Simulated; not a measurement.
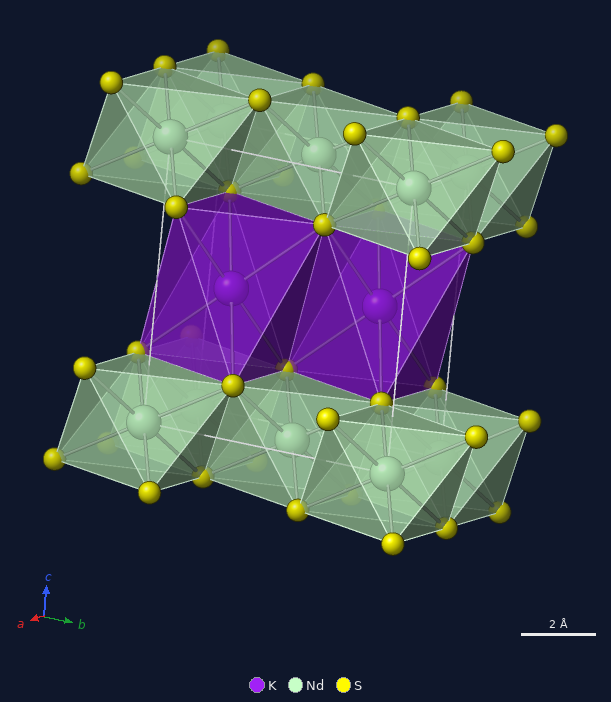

Fig. 1: The structure as given in the input (polyhedral view of the reduced cell, seen slightly off an axis; polyhedra are completed across the faces of the cell). An atom can appear more than once, as a periodic image.

Single-point calculation of KNdS₂ (part 1 of 4)

KNdS₂ (R-3m, 8 atoms in the cell), computed with DFT r2SCAN+U, scalar-relativistic, plane waves, PAW, Ueff = 4 eV on Nd atom 2 f; Ueff = 4 eV on Nd atom 6 f.

The structure was built on a prototype by a generator; it need not be a known phase. The run did not end well. It belongs to a series of runs on one base structure; here: random orbitals: harmonics, high filling.

## Input
```yaml
crystal:
  lattice:
    - [2.05752128, 1.18791047, 7.4695874]
    - [-2.05752128, 1.18791047, 7.4695874]
    - [0.0, -4.75164186, 14.9391748]
  atoms:
    - { symbol: K, position: [0.5, 0.5, 0.25] }
    - { symbol: Nd, position: [0.0, 0.0, 0.0], spin: 3.0 }
    - { symbol: S, position: [0.2667, 0.2667, 0.13335] }
    - { symbol: S, position: [0.7333, 0.7333, 0.36665] }
    - { symbol: K, position: [0.5, 0.5, 0.75] }
    - { symbol: Nd, position: [0.0, 0.0, 0.5], spin: -3.0 }
    - { symbol: S, position: [0.2667, 0.2667, 0.63335] }
    - { symbol: S, position: [0.7333, 0.7333, 0.86665] }
basis:
  ecutwfc: 500
  ecutrho_ratio: 4
kpoints:
  mp_grid: { grid: [5, 5, 3] }
hamiltonian:
  xc: r2scan
  hubbard:
    sites:
      - { site: 1, l: f, u_eff: 4.0, starting_ns: [{ spin: up, occupation_matrix: s1up }, { spin: down, occupation_matrix: s1down }] }
      - { site: 5, l: f, u_eff: 4.0, starting_ns: [{ spin: up, occupation_matrix: s5up }, { spin: down, occupation_matrix: s5down }] }
    double_counting: amf
    occupation_matrices:
      s1up:
        matrix:
          - [0.02, 0.0, 0.0, 0.0, 0.0, 0.0, 0.0]
          - [0.0, 0.97, 0.0, 0.0, 0.0, 0.0, 0.0]
          - [0.0, 0.0, 0.02, 0.0, 0.0, 0.0, 0.0]
          - [0.0, 0.0, 0.0, 0.02, 0.0, 0.0, 0.0]
          - [0.0, 0.0, 0.0, 0.0, 0.97, 0.0, 0.0]
          - [0.0, 0.0, 0.0, 0.0, 0.0, 0.02, 0.0]
          - [0.0, 0.0, 0.0, 0.0, 0.0, 0.0, 0.97]
      s1down:
        matrix:
          - [0.02, 0.0, 0.0, 0.0, 0.0, 0.0, 0.0]
          - [0.0, 0.02, 0.0, 0.0, 0.0, 0.0, 0.0]
          - [0.0, 0.0, 0.02, 0.0, 0.0, 0.0, 0.0]
          - [0.0, 0.0, 0.0, 0.02, 0.0, 0.0, 0.0]
          - [0.0, 0.0, 0.0, 0.0, 0.02, 0.0, 0.0]
          - [0.0, 0.0, 0.0, 0.0, 0.0, 0.02, 0.0]
          - [0.0, 0.0, 0.0, 0.0, 0.0, 0.0, 0.02]
      s5up:
        matrix:
          - [0.02, 0.0, 0.0, 0.0, 0.0, 0.0, 0.0]
          - [0.0, 0.02, 0.0, 0.0, 0.0, 0.0, 0.0]
          - [0.0, 0.0, 0.02, 0.0, 0.0, 0.0, 0.0]
          - [0.0, 0.0, 0.0, 0.02, 0.0, 0.0, 0.0]
          - [0.0, 0.0, 0.0, 0.0, 0.02, 0.0, 0.0]
          - [0.0, 0.0, 0.0, 0.0, 0.0, 0.02, 0.0]
          - [0.0, 0.0, 0.0, 0.0, 0.0, 0.0, 0.02]
      s5down:
        matrix:
          - [0.97, 0.0, 0.0, 0.0, 0.0, 0.0, 0.0]
          - [0.0, 0.97, 0.0, 0.0, 0.0, 0.0, 0.0]
          - [0.0, 0.0, 0.02, 0.0, 0.0, 0.0, 0.0]
          - [0.0, 0.0, 0.0, 0.97, 0.0, 0.0, 0.0]
          - [0.0, 0.0, 0.0, 0.0, 0.02, 0.0, 0.0]
          - [0.0, 0.0, 0.0, 0.0, 0.0, 0.02, 0.0]
          - [0.0, 0.0, 0.0, 0.0, 0.0, 0.0, 0.02]
    ns_hold: { iters: 12 }
scf:
  occupations: { method: gaussian, width: 0.05 }
  lower_state_search: "off"
  max_iter: 150
output:
  forces: true
  stress: true
  eigenvalues: true
  populations: true
  hubbard: { sites: [{ site: 1, l: f }, { site: 5, l: f }] }
  write_density: true
  write_potential: true
  elf: true
  volumetric_format: npy
magnetization:
  spin_polarized: true
```

Hardware: 8 threads of Arm Neoverse V2, 24 GiB of memory available, shared host.

Run as:
```bash
dft run input.yaml --threads 8 --pin off --max-ram 12288MiB --backend cpu --events-out ev --progress --plain --runs-dir out
```

## Output
```
Warning: crystal.symmetry: narrowed to the stabiliser of the occupation matrices — unitary ops 4 → 4, anti-unitary 4 → 0; lowered by the specified shells (site 1, l: f), (site 5, l: f); largest admitted image defect 4.4e-16, smallest excluded 9.5e-1 — at a splitting's scale: the group the occupation matrices' own texture admits
basis.fft_grid_basis auto: the FFT boxes are laid along the combinations [[1, -1, 0], [0, 1, 0], [-1, -1, 1]] of the cell's own vectors, 4.115, 7.838 and 7.127 Å long. The dense box has 32×60×54 points. Along the cell's own vectors, as sized, it would have 60×60×120, 4.17 times as many. Of the 4 symmetry operations that the crystal satisfies within crystal.symmetry.tolerance (time reversal apart; of a slab, those that keep its plane) the dense box along the cell's own vectors carries 4, and the one as laid loses 2 of those. basis.fft_grid_basis: typed keeps the cell's own vectors: state it where this run's energies or levels are differenced outside the engine with another run's, or held beside a run that keeps those vectors. Those combinations have planes normal to reciprocal vector 3, as the cell's own vectors have. Each planar average written beside output.write_density, output.write_potential has a row for each plane of the box: 54. The volumetric files lie along those combinations, not along the cell's own vectors: a cube or XSF file states them, and fields.json those of NumPy files.
K: projections on atomic orbitals take those of the free atom [Ne] 3s2 3p6 4s1, of charge +0.00 (hamiltonian.pseudopotentials.projection_atoms); the dataset's partial waves leave at most 2.3e-7 of an orbital's norm unspanned inside its sphere
Nd: projections on atomic orbitals take those of the free atom [Kr 4d10] 4f4 5s2 5p6 5d0 6s2, of charge +0.00 (hamiltonian.pseudopotentials.projection_atoms); the dataset's partial waves leave at most 1.1e-3 of an orbital's norm unspanned inside its sphere
S: projections on atomic orbitals take those of the free atom [Ne] 3s2 3p4, of charge +0.00 (hamiltonian.pseudopotentials.projection_atoms); the dataset's partial waves leave at most 1.6e-7 of an orbital's norm unspanned inside its sphere
band count auto-derived: 51, from the close of a first SCF at 46 (N_el = 70.0; filled up to band 35; 46 by the electrons, moments and atoms)
Engine: dft, aarch64-unknown-linux-gnu
Pseudopotentials: kind: paw
Pseudopotential: K, paw, valence charge 9, recommended cutoff 500 eV (meta_gga), K.paw
Pseudopotential: Nd, paw, valence charge 14, recommended cutoff 500 eV (meta_gga), Nd.paw
Pseudopotential: S, paw, valence charge 6, recommended cutoff 500 eV (meta_gga), S.paw
Functional definition: r2SCAN
  parameter k0 = 0.174
  parameter k1 = 0.065
  parameter a1 = 4.9479
  exchange = r2scan_x(k0 = k0, k1 = k1, a1 = a1)
  correlation = r2scan_c
Crystal: 8 atoms, lattice volume = 219.082 Å³
Basis set: ecut = 500 eV, 5571 PW (Γ), FFT grids on a1−a2, a2, −a1−a2+a3, exchange–correlation on 128×240×216 points (64 copies of the dense FFT grid, shifted against one another)
Bands: 46, of which v1, the nominal top of the filled ones, is band 35 counted from 1 (34 counted from 0)
Symmetry: 4 space group operations
Space group: C2/m (ITA 12), of the structure as read, at distance tolerance 6.0e-5 Å
Magnetic group: BNS 12.63 (UNI 70), of the structure as read, at distance tolerance 6.0e-5 Å
k-points: 24 of 75
Non-local potential: K, projectors of the file, l = 0: 3, l = 1: 2, l = 2: 2
Non-local potential: Nd, projectors of the file, l = 0: 3, l = 1: 2, l = 2: 2, l = 3: 3
Non-local potential: S, projectors of the file, l = 0: 2, l = 1: 2, l = 2: 2
PAW form: soft (Blöchl's): semilocal exchange-correlation on the pseudo side does not see the compensation charge
PAW frozen core: K, regenerated for the run's functional (the file was generated under x = pbe(κ = 0.804, μ = 0.2195149727645171), c = pbe(β = 0.06672455060314922))
PAW frozen core: Nd, regenerated for the run's functional (the file was generated under x = pbe(κ = 0.804, μ = 0.2195149727645171), c = pbe(β = 0.06672455060314922))
PAW frozen core: S, regenerated for the run's functional (the file was generated under x = pbe(κ = 0.804, μ = 0.2195149727645171), c = pbe(β = 0.06672455060314922))
PAW one-centre angular grid: K, 302 points (default); XC on 160 Gauss nodes
PAW one-centre angular grid: Nd, 2702 points (default); XC on 224 Gauss nodes
PAW one-centre angular grid: S, 302 points (default); XC on 160 Gauss nodes
Initial density: superposition of atomic densities (chi_scale 0.1, normalization cell, long waves kept (reshape's long-wave potential 0.08 eV rms))
Starting moments: Σ|m| = 6 μB on 2 of 8 sites
Starting magnetic order: antiferromagnet; a translation exchanges its spin sublattices: spin-degenerate at every k-point
Initial wavefunctions: pseudopotential atomic-orbital guess
Functional: x = r2scan, c = r2scan; τ floored in thin density (d = 2e-4 eV/Å³)
```
